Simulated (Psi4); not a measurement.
**SnH₃Cl: property calculation**

SnH₃Cl, SMILES [Cl][SnH3], computed with HCTH/120/def2-TZVPP, RKS, dispersion D3(BJ), IEF-PCM solvent acetonitrile (Psi4 1.11).

The run did not end well. The geometry comes from this level: PBE0-D4/def2-TZVP.

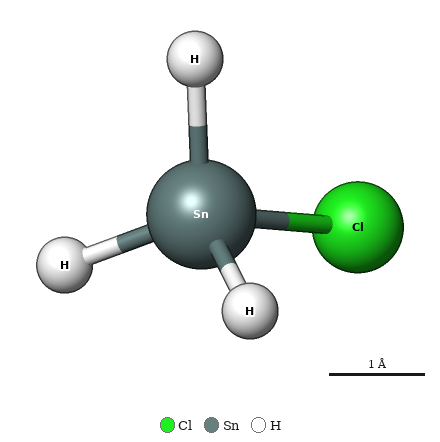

*The input geometry (ball-and-stick view, seen at a tilt). Sticks mark near contacts.*

Input (clh3sn.dat):
```
memory 1600 MB

molecule molecule1 {
  Cl
  Sn 1 R2
  H 2 R3 1 A3
  H 2 R4 3 A4 1 D4
  H 2 R5 3 A5 4 D5

  R2 = 2.333742
  R3 = 1.700008
  A3 = 106.05414
  R4 = 1.700058
  A4 = 112.6596
  D4 = 115.59198
  R5 = 1.699993
  A5 = 112.66156
  D5 = 128.81151
  units angstrom
  symmetry td
}

set scf_type mem_df
set pcm true

pcm = {
  Units = Angstrom
  Medium {
    SolverType = IEFPCM
    Solvent = Acetonitrile
  }
  Cavity {
    Type = GePol
    RadiiSet = UFF
    Scaling = False
    Area = 0.3
    Mode = Implicit
  }
}

e_tot, wfn = energy('hcth120-d3bj2b/def2-TZVPP', return_wfn=True)
oeprop(wfn, 'MULLIKEN_CHARGES', 'MAYER_INDICES', 'QUADRUPOLE', 'WIBERG_LOWDIN_INDICES', title='HCTH120-D3BJ2B')
```

Hardware: 1 thread of Intel Xeon (Granite Rapids), 192 GiB of memory available, shared host.

Launched with:
```bash
psi4 -i clh3sn.dat -o clh3sn.out -n 1
```

Log:
```
Psi4 1.11 release

RuntimeError:
Fatal Error: PointGroup: Unknown point group name provided.

Printing out the relevant lines from the Psithon --> Python processed input file:
    from psi4.driver.wrapper_database import database, db, DB_RGT, DB_RXN
    from psi4.driver.wrapper_autofrag import auto_fragments
    psi4_io = core.IOManager.shared_object()
    core.set_memory_bytes(1600000000)

--> molecule1 = geometry("""
      Cl
      Sn 1 R2
      H 2 R3 1 A3
      H 2 R4 3 A4 1 D4
      H 2 R5 3 A5 4 D5

!----------------------------------------------------------------------------------!
!                                                                                  !
! Fatal Error: PointGroup: Unknown point group name provided.                      !
!                                                                                  !
!----------------------------------------------------------------------------------!

    Psi4 run time: 0:00:00.01
```

What the run reported:

| quantity | value |
| --- | --- |
| outcome | ended with an error |
| wall time | 0.95 s |
| peak memory | 0.13 GiB |

Diagnosis:

Some settings of this run were drawn to be unusual or wrong (symmetry set to td (from c1)). The run ended with an error: “Fatal Error: PointGroup: Unknown point group name provided.”
